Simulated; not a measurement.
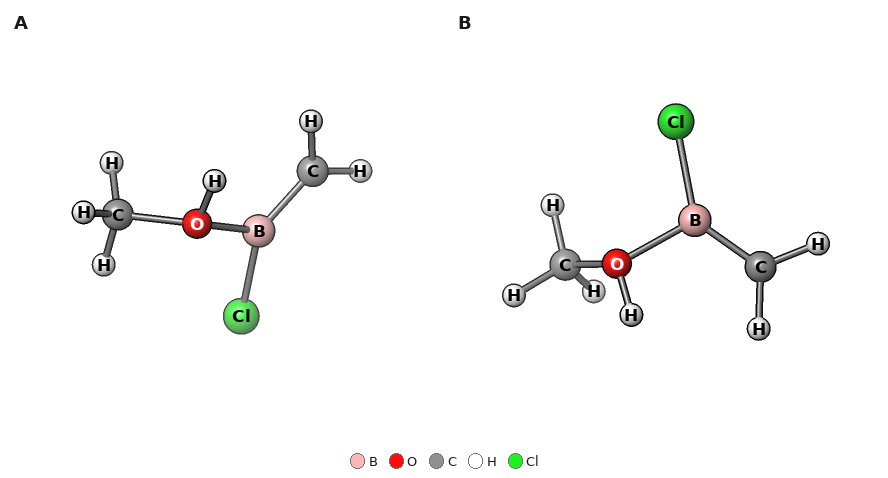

Distant atoms are faded towards the background colour. The computed structure is the end point of a PBE0-D4/def2-TZVP optimisation.

Q: Can A be turned into B by a rotation alone?

A: No. They are mirror images that no rotation superimposes: the geometry of C2H6BClO is chiral (C1). Their energies are equal.

Run time: the PBE0-D4/def2-TZVP run behind this (11 atoms in its input) took 2.4 min (wall time) on 4 threads of Intel Xeon at 2.5 GHz. The host was shared, so the time is rough. The program was a development build.
